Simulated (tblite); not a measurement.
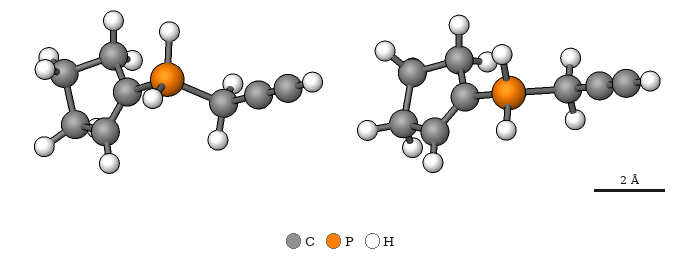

Two geometries of C8H12P (charge +1), drawn at one scale. One is the start of a relaxation, the other its converged end. The picture is a ball-and-stick view, seen at a tilt.

Level of theory: tblite 0.8.0, GFN2-xTB geometry optimisation, gas phase. 

Question: Which geometry has the lower energy?

Answer: The right one is the relaxed one. An H atom moves most after the best rigid fit: 1.06 Å. Largest moves by element: H 1.06 Å, C 0.46 Å, P 0.39 Å. Among the contacts that change: C–C 1.222 → 1.197 Å, C–P 1.797 → 1.775 Å, H–P 1.397 → 1.375 Å, C–H 1.112 → 1.093 Å. Bond angles that change, for instance: H–C–H 116.3° → 108.0°, C–P–C 106.7° → 114.7°, H–C–H 114.7° → 106.9°. Groups turn about C–P by about 40°, C–C by about 30°, C–C by about 30°. Over 151 geometry steps the energy falls by 0.544 eV.

The GFN2-xTB geometry optimisation behind this (21 atoms in its input) needed 1.2 s (wall time) on one thread of Intel Xeon Platinum 8488C, with a peak memory of 0.18 GiB. The host was shared with other jobs, which can slow a run.
